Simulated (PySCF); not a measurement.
**Single-point calculation, with input and output: DyB2H8 (charge +1)**

DyB2H8, charge +1, computed with RKS PBE0, Dy lcecp-1-SVP with ECP55, B def2-SVP, H def2-SVP; non-relativistic Hamiltonian with a scalar-relativistic core potential; density fitting (PySCF 2.14.0).

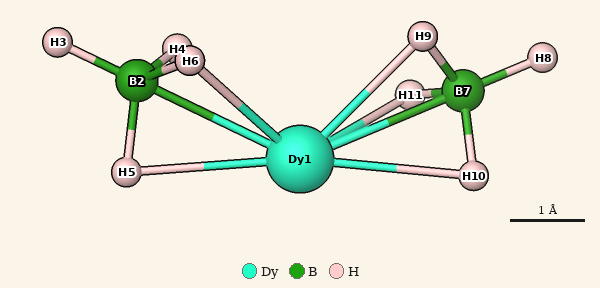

**Figure 1.** The input geometry (ball-and-stick view, seen at a tilt; atoms are numbered from 1 in the order of the input). Sticks mark near contacts. Bond lengths as drawn: B–Dy 2.46 Å, B–H 1.20 to 1.25 Å and Dy–H 2.36 Å.

**The input**
```python
mol = gto.M(atom='''
Dy     0.00000     0.00000     0.00000
B      2.24740     0.00000     1.00580
H      3.34270     0.00000     1.49600
H      1.52730    -0.83350     1.59670
H      2.33290    -0.30510    -0.20340
H      1.74310     1.13860     1.11430
B     -2.24740     0.00000     1.00580
H     -3.34270     0.00000     1.49600
H     -1.52730     0.83350     1.59670
H     -2.33290     0.30510    -0.20340
H     -1.74310    -1.13860     1.11430''',
    basis={'Dy': 'lcecp-1-SVP', 'B': 'def2-SVP', 'H': 'def2-SVP'},
    ecp={'Dy': 'lcecp-1-SVP'},
    charge=1, spin=0)
mf = dft.RKS(mol, xc='PBE0')
mf.grids.atom_grid = (50, 194)  # f atoms: at least (60, 302), unpruned
mf = mf.density_fit()  # Dy AutoAux, B def2-universal-JKFIT, H def2-universal-JKFIT
mf.conv_tol = 1e-08; mf.max_cycle = 55
mf.kernel(dm0)
```

The script is an equivalent of the set-up of the self-consistent field. The run itself was carried out by a driver, which started from the orbitals of the step before it where there was one and computed the further properties.

Machine: 2 threads of Arm Neoverse V1, 24 GiB of memory available, shared host.

Run as:
```bash
OMP_NUM_THREADS=2 python <driver script>
```

**Output**
```
init E= -90.7222033556108
  HOMO = -0.566520546744791  LUMO = -0.321556495020326  gap/eV = 6.66581
cycle= 1 E= -91.1006131417454  delta_E= -0.378  |g|=  0.5  |ddm|= 2.86
  HOMO = -0.431411823657546  LUMO = -0.345857278819825  gap/eV = 2.32806
cycle= 2 E= -91.0081793843243  delta_E= 0.0924  |g|=  0.7  |ddm|= 1.66
  HOMO = -0.495143943953009  LUMO = -0.284952639195056  gap/eV = 5.71960
cycle= 3 E= -91.1982306058855  delta_E= -0.19  |g|= 0.0787  |ddm|= 1.08
  HOMO = -0.499496070293714  LUMO = -0.303154978625217  gap/eV = 5.34271
cycle= 4 E= -91.2007217527629  delta_E= -0.00249  |g|= 0.0139  |ddm|= 0.144
  HOMO = -0.500033628290669  LUMO = -0.300372195343365  gap/eV = 5.43306
cycle= 5 E= -91.2007951097532  delta_E= -7.34e-05  |g|= 0.00222  |ddm|= 0.0236
  HOMO = -0.499829147698105  LUMO = -0.300288143070449  gap/eV = 5.42979
cycle= 6 E= -91.2007967035777  delta_E= -1.59e-06  |g|= 0.000328  |ddm|= 0.00357
  HOMO = -0.499818640006876  LUMO = -0.300296551050358  gap/eV = 5.42927
cycle= 7 E= -91.2007967439967  delta_E= -4.04e-08  |g|= 5.83e-05  |ddm|= 0.000598
  HOMO = -0.499824317556095  LUMO = -0.300301332594425  gap/eV = 5.42930
cycle= 8 E= -91.2007967456299  delta_E= -1.63e-09  |g|= 1.21e-05  |ddm|= 0.00012
  HOMO = -0.499820894142667  LUMO = -0.300303820248531  gap/eV = 5.42914
Extra cycle  E= -91.2007967456573  delta_E= -2.74e-11  |g|= 1.19e-05  |ddm|= 3.48e-05
converged SCF energy = -91.2007967456573
```

**Summary**

| quantity | value |
| --- | --- |
| outcome | converged |
| total energy | −91.200797 hartree |
| HOMO | −13.60 eV |
| LUMO | −8.17 eV |
| wall time | 3.1 s (CPU time 6.1 s) |
| peak memory | 0.67 GiB |
